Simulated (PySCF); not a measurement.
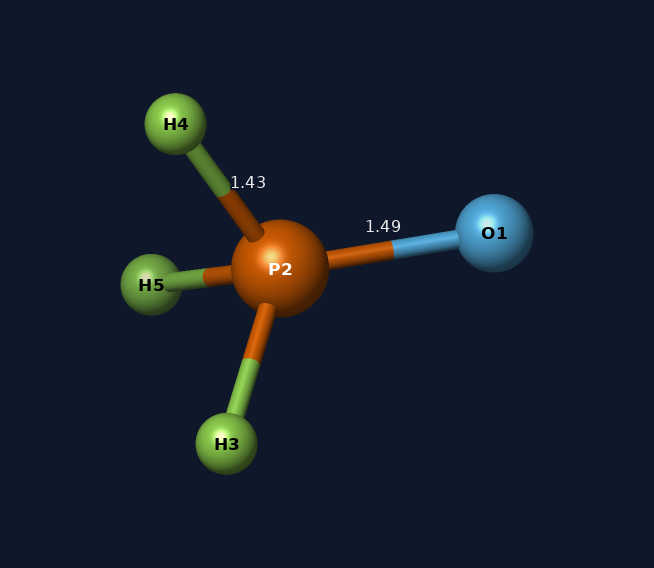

Bond lengths are marked in Å; every bond is drawn as one stick. The geometry was computed by an optimisation with PBE0-D3(BJ)/def2-SVP. No frequency run is at hand to confirm it as a minimum.

**Which of the marked bonds are single, double, triple or aromatic?**

O1–P2 double; P2–H4 single.

**Give the structure as SMILES.**

O=[PH3]

The PBE0-D3(BJ)/def2-SVP geometry optimisation behind this (5 atoms in its input) needed 2.7 s on one thread of Arm Neoverse V1, with a peak memory of 0.25 GiB. The host was shared with other jobs.
